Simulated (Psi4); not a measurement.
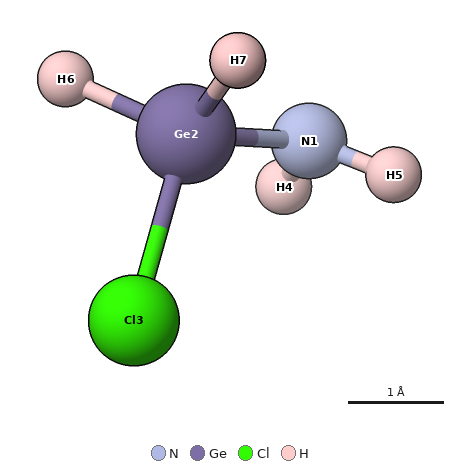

The structure (ball-and-stick view, seen at a tilt; atoms are numbered from 1 in the order of the input). Sticks mark near contacts. Bond lengths as drawn: Cl–Ge 2.18 Å, Ge–H 1.53 Å, Ge–N 1.82 Å and H–N 1.01 Å.

## Single-point calculation of GeNH$_{4}$Cl

- system: GeNH$_{4}$Cl, SMILES [NH2][GeH2][Cl]
- method: r2SCAN/def2-QZVP, RKS (Psi4 1.11)

The geometry comes from this level: PBE0-D4/def2-TZVP.

## Input file (calc.inp)
```
memory 1600 MB

molecule {
  0 1
  N     -0.792900     0.515500    -0.722700
  Ge     0.579900     0.003300     0.353200
  Cl     0.394500    -2.054600     1.034500
  H     -1.700900     0.526800    -0.279600
  H     -0.858900     0.014700    -1.597700
  H      0.559300     0.864900     1.617200
  H      1.880200     0.061300    -0.450600
  symmetry c1
}

set {
  basis def2-QZVP
  puream true
  scf_type df
  dft_radial_points 99
  dft_spherical_points 590
}

E, wfn = energy('r2scan', return_wfn=True)
```

Machine: 1 thread of Intel Xeon @ 2.50GHz (Skylake/Cascade Lake), 12 GiB of memory available, shared host.

Run as:
```bash
psi4 -i calc.inp -o calc.out -n 1
```

## The program's output
```
Psi4 1.11 release

   => Loading Basis Set <=

    Name: DEF2-QZVP
    Role: ORBITAL
    Keyword: BASIS

         ---------------------------------------------------------
                                   SCF
                              RKS Reference
                        1 Threads,   1525 MiB Core
         ---------------------------------------------------------

  ==> Geometry <==

    Molecular point group: c1
    Full point group: C1

    Geometry (in Angstrom), charge = 0, multiplicity = 1:

       Center              X                  Y                   Z               Mass
    ------------   -----------------  -----------------  -----------------  -----------------
         N           -1.150891237295     1.011112294536    -1.128043286211    14.003074004430
         GE           0.221908762705     0.498912294536    -0.052143286211    73.921177761000
         CL           0.036508762705    -1.558987705464     0.629156713789    34.968852682000
         H           -2.058891237295     1.022412294536    -0.684943286211     1.007825032230
         H           -1.216891237295     0.510312294536    -2.003043286211     1.007825032230
         H            0.201308762705     1.360512294536     1.211856713789     1.007825032230
         H            1.522208762705     0.556912294536    -0.855943286211     1.007825032230

  Running in c1 symmetry.

  Rotational constants: A =      0.42143  B =      0.10883  C =      0.09090 [cm^-1]
  Rotational constants: A =  12634.18347  B =   3262.72475  C =   2725.18800 [MHz]
  Nuclear repulsion =  274.823479780225739

  Charge       = 0
  Multiplicity = 1
  Electrons    = 60
  Nalpha       = 30
  Nbeta        = 30

  ==> Algorithm <==

  SCF Algorithm Type is DF.
  DIIS enabled.
  MOM disabled.
  Fractional occupation disabled.
  Guess Type is SAD.
  Energy threshold   = 1.00e-06
  Density threshold  = 1.00e-06
  Integral threshold = 1.00e-12

  ==> Primary Basis <==

  Basis Set: DEF2-QZVP
    Blend: DEF2-QZVP
    Number of shells: 104
    Number of basis functions: 322
    Number of Cartesian functions: 389
    Spherical Harmonics?: true
    Max angular momentum: 4

  ==> DFT Potential <==

   => LibXC <=

    Version 7.1.2

   => Composite Functional: R2SCAN <=

    r2SCAN Meta-GGA XC Functional  (0.1021/acs.jpclett.0c02405)

    Deriv               =              1
    GGA                 =           TRUE
    Meta                =           TRUE

    Exchange Hybrid     =          FALSE
    MP2 Hybrid          =          FALSE

   => Exchange Functionals <=

    1.0000   XC_MGGA_X_R2SCAN

   => Correlation Functionals <=

    1.0000   XC_MGGA_C_R2SCAN

   => LibXC Density Thresholds  <==

    XC_MGGA_C_R2SCAN:  1.00E-15
    XC_MGGA_X_R2SCAN:  1.00E-11

   => Molecular Quadrature <=

    Radial Scheme          =       TREUTLER
    Pruning Scheme         =           NONE
    Nuclear Scheme         =       TREUTLER

    Blocking Scheme        =         OCTREE
    BS radius alpha        =              1
    Pruning alpha          =              1
    Radial Points          =             99
    Spherical Points       =            590
    Total Points           =         389432
    Total Blocks           =           2821
    Max Points             =            256
    Max Functions          =            302
    Weights Tolerance      =       1.00E-15

   => Loading Basis Set <=

    Name: (DEF2-QZVP AUX)
    Role: JKFIT
    Keyword: DF_BASIS_SCF

  ==> Integral Setup <==

  DFHelper Memory: AOs need 0.424 GiB; user supplied 0.424 GiB.
  SCF_SUBTYPE=INCORE selected. In-core MEM_DF algorithm will be used.
  Using in-core AOs.

  ==> MemDFJK: Density-Fitted J/K Matrices <==

    J tasked:                   Yes
    K tasked:                    No
    wK tasked:                   No
    Memory [MiB]:               434
    Algorithm:                 Core
    Schwarz Cutoff:           1E-12
    Mask sparsity (%):       5.7386
    Fitting Condition:        1E-10

   => Auxiliary Basis Set <=

  Basis Set: (DEF2-QZVP AUX)
    Blend: DEF2-UNIVERSAL-JKFIT
    Number of shells: 147
    Number of basis functions: 543
    Number of Cartesian functions: 699
    Spherical Harmonics?: true
    Max angular momentum: 5

  Cached 11.1% of DFT collocation blocks in 0.652 [GiB].

  Minimum eigenvalue in the overlap matrix is 1.5016126462E-04.
  Reciprocal condition number of the overlap matrix is 1.8761069496E-05.
    Using symmetric orthogonalization.

  ==> Pre-Iterations <==

  SCF Guess: Superposition of Atomic Densities via on-the-fly atomic UHF (no occupation information).

   -------------------------
    Irrep   Nso     Nmo
   -------------------------
     A        322     322
   -------------------------
    Total     322     322
   -------------------------

  ==> Iterations <==

                           Total Energy        Delta E     RMS |[F,P]|

   @DF-RKS iter SAD: -2591.19928925959130   -2.59120e+03   0.00000e+00
   @DF-RKS iter   1: -2592.36259403287750   -1.16330e+00   1.16316e-02 ADIIS/DIIS
   @DF-RKS iter   2: -2563.68812740120120    2.86745e+01   4.17681e-02 ADIIS/DIIS
   @DF-RKS iter   3: -2593.94518642465300   -3.02571e+01   5.46937e-03 ADIIS/DIIS
   @DF-RKS iter   4: -2594.28221249958415   -3.37026e-01   2.02773e-03 ADIIS/DIIS
   @DF-RKS iter   5: -2594.44172646743345   -1.59514e-01   4.02908e-04 ADIIS/DIIS
   @DF-RKS iter   6: -2594.44664310380995   -4.91664e-03   1.36626e-04 ADIIS/DIIS
   @DF-RKS iter   7: -2594.44768280362905   -1.03970e-03   4.94257e-05 DIIS
   @DF-RKS iter   8: -2594.44779508380998   -1.12280e-04   7.41035e-06 DIIS
   @DF-RKS iter   9: -2594.44779711582623   -2.03202e-06   1.80977e-06 DIIS
   @DF-RKS iter  10: -2594.44779726301522   -1.47189e-07   5.68052e-07 DIIS
  Energy and wave function converged.

  ==> Post-Iterations <==

   Electrons on quadrature grid:
      Ntotal   =   59.9999996088 ; deviation = -3.912e-07

    Orbital Energies [Eh]
    ---------------------

    Doubly Occupied:

       1A   -398.170615     2A   -101.169819     3A    -49.606690
       4A    -44.096790     5A    -44.095451     6A    -44.095404
       7A    -14.163215     8A     -9.346891     9A     -7.088866
      10A     -7.083444    11A     -7.083233    12A     -6.182697
      13A     -4.336293    14A     -4.332197    15A     -4.331758
      16A     -1.150982    17A     -1.149560    18A     -1.147751
      19A     -1.145179    20A     -1.144972    21A     -0.826521
      22A     -0.763725    23A     -0.527494    24A     -0.467922
      25A     -0.379965    26A     -0.349931    27A     -0.347731
      28A     -0.290469    29A     -0.279493    30A     -0.252230

    Virtual:

      31A     -0.016441    32A     -0.003117    33A      0.020767
      34A      0.058103    35A      0.063310    36A      0.077896
      37A      0.126225    38A      0.137353    39A      0.151648
      40A      0.170810    41A      0.173721    42A      0.199645
      43A      0.211751    44A      0.227516    45A      0.234275
      46A      0.249664    47A      0.266233    48A      0.288619
      49A      0.291304    50A      0.320215    51A      0.325129
      52A      0.343238    53A      0.352415    54A      0.360244
      55A      0.401009    56A      0.430949    57A      0.462522
      58A      0.478305    59A      0.495848    60A      0.499062
      61A      0.501923    62A      0.527849    63A      0.592134
      64A      0.635377    65A      0.661805    66A      0.675733
      67A      0.722675    68A      0.727044    69A      0.753647
      70A      0.804721    71A      0.805944    72A      0.820045
      73A      0.854822    74A      0.879718    75A      0.885189
      76A      0.906239    77A      0.932126    78A      0.935274
      79A      0.946896    80A      0.971037    81A      0.981629
      82A      1.019040    83A      1.024774    84A      1.034561
      85A      1.040944    86A      1.057124    87A      1.117545
      88A      1.132982    89A      1.144635    90A      1.160152
      91A      1.167681    92A      1.177340    93A      1.210110
      94A      1.216663    95A      1.223892    96A      1.234700
      97A      1.247065    98A      1.285985    99A      1.289707
     100A      1.291781   101A      1.333832   102A      1.343435
     103A      1.373908   104A      1.408395   105A      1.433733
     106A      1.439458   107A      1.481185   108A      1.503276
     109A      1.552398   110A      1.599162   111A      1.625184
     112A      1.639234   113A      1.647238   114A      1.785414
     115A      1.831856   116A      1.894032   117A      1.943997
     118A      1.953181   119A      1.973172   120A      1.976426
     121A      2.004864   122A      2.039776   123A      2.051692
     124A      2.080017   125A      2.148016   126A      2.176314
     127A      2.213345   128A      2.217002   129A      2.245469
     130A      2.270458   131A      2.279958   132A      2.303714
     133A      2.350560   134A      2.356422   135A      2.415838
     136A      2.449631   137A      2.454822   138A      2.493184
     139A      2.501681   140A      2.515435   141A      2.554064
     142A      2.566820   143A      2.573970   144A      2.610101
     145A      2.623864   146A      2.666160   147A      2.722653
     148A      2.733936   149A      2.741493   150A      2.767957
     151A      2.809972   152A      2.834740   153A      2.855919
     154A      2.911864   155A      2.918329   156A      2.964807
     157A      2.993167   158A      3.022590   159A      3.079732
     160A      3.094981   161A      3.097704   162A      3.147577
     163A      3.153974   164A      3.218512   165A      3.239586
     166A      3.260767   167A      3.338842   168A      3.348312
     169A      3.369677   170A      3.411876   171A      3.439154
     172A      3.473182   173A      3.501587   174A      3.511010
     175A      3.531102   176A      3.549853   177A      3.603600
     178A      3.681778   179A      3.683439   180A      3.691128
     181A      3.720526   182A      3.724496   183A      3.739712
     184A      3.746757   185A      3.794891   186A      3.799712
     187A      3.862869   188A      3.893607   189A      3.911002
     190A      3.950448   191A      3.956112   192A      3.999854
     193A      4.010262   194A      4.025178   195A      4.026804
     196A      4.067376   197A      4.104462   198A      4.133416
     199A      4.202734   200A      4.206889   201A      4.227382
     202A      4.269308   203A      4.384625   204A      4.419918
     205A      4.438899   206A      4.640518   207A      4.673562
     208A      4.835957   209A      4.939013   210A      5.179740
     211A      5.183876   212A      5.239768   213A      5.530722
     214A      5.900327   215A      5.988230   216A      6.022958
     217A      6.034543   218A      6.059370   219A      6.081291
     220A      6.161610   221A      6.188467   222A      6.209735
     223A      6.216803   224A      6.244958   225A      6.292210
     226A      6.317246   227A      6.428065   228A      6.437697
     229A      6.596764   230A      6.603754   231A      6.623997
     232A      6.635924   233A      6.708827   234A      6.773755
     235A      6.807980   236A      6.886774   237A      7.008232
     238A      7.047798   239A      7.157820   240A      7.219026
     241A      7.326982   242A      7.369336   243A      7.541452
     244A      7.560554   245A      7.635712   246A      7.652464
     247A      7.735504   248A      7.804215   249A      7.834647
     250A      7.948284   251A      7.998922   252A      8.033279
     253A      8.083663   254A      8.101049   255A      8.108332
     256A      8.173310   257A      8.219648   258A      8.226270
     259A      8.246735   260A      8.316930   261A      8.328562
     262A      8.364414   263A      8.370182   264A      8.389707
     265A      8.432617   266A      8.510156   267A      8.552768
     268A      8.573749   269A      8.621862   270A      8.669006
     271A      8.672262   272A      8.710981   273A      8.822979
     274A      8.828604   275A      8.879884   276A      8.885190
     277A      8.896973   278A      9.032946   279A      9.056067
     280A      9.162362   281A      9.162506   282A      9.302249
     283A      9.376957   284A      9.409932   285A      9.524539
     286A      9.692786   287A      9.700341   288A      9.758024
     289A      9.806865   290A      9.848682   291A      9.926959
     292A     10.121092   293A     10.193168   294A     10.605665
     295A     10.691627   296A     10.693419   297A     10.795221
     298A     10.808955   299A     10.966555   300A     11.474071
     301A     11.554143   302A     11.971193   303A     12.038707
     304A     12.109747   305A     12.313038   306A     14.848719
     307A     15.385267   308A     19.252500   309A     28.928341
     310A     38.206452   311A     41.766368   312A     41.767157
     313A     41.823047   314A     63.313951   315A     98.973825
     316A    198.090724   317A    201.264564   318A    202.968379
     319A    203.175598   320A    211.571844   321A    526.288294
     322A   1265.668119

    Final Occupation by Irrep:
              A
    DOCC [    30 ]
    NA   [    30 ]
    NB   [    30 ]

  @DF-RKS Final Energy: -2594.44779726301522

   => Energetics <=

    Nuclear Repulsion Energy =            274.8234797802257390
    One-Electron Energy =               -4155.5351604028201109
    Two-Electron Energy =                1401.9766561682317842
    DFT Exchange-Correlation Energy =    -115.7127728086523177
    Empirical Dispersion Energy =           0.0000000000000000
    VV10 Nonlocal Energy =                  0.0000000000000000
    Total Energy =                      -2594.4477972630152180

Computation Completed

Properties will be evaluated at   0.000000,   0.000000,   0.000000 [a0]

Properties computed using the SCF density matrix

 Multipole Moments:

 ------------------------------------------------------------------------------------
     Multipole            Electronic (a.u.)      Nuclear  (a.u.)        Total (a.u.)
 ------------------------------------------------------------------------------------

 L = 1.  Multiply by 2.5417464519 to convert [e a0] to [Debye]
 Dipole X            :          3.3163785           -3.5654866           -0.2491080
 Dipole Y            :          0.5268694           -0.0182592            0.5086102
 Dipole Z            :          1.9132530           -2.2701227           -0.3568697
 Magnitude           :                                                    0.6693991

 ------------------------------------------------------------------------------------

	total time  =        291 seconds =       4.85 minutes

    Psi4 run time: 0:04:51.25
```

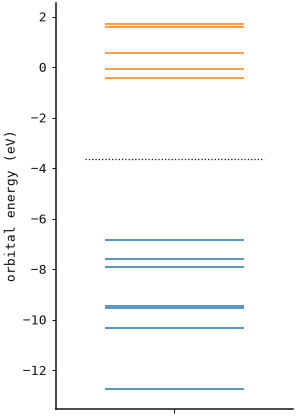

Orbital energies near the frontier; the dotted line parts filled from empty levels, and levels within 0.02 eV of each other stand side by side. Highest filled −6.86 eV, lowest empty −0.45 eV, 6.41 eV apart.

## Key numbers

```csv
quantity,value
outcome,converged
total energy,−2594.447797 hartree
basis functions,322
HOMO,−6.86 eV
LUMO,−0.45 eV
dipole moment,1.70 D
wall time,4.9 min
peak memory,1.4 GiB
```
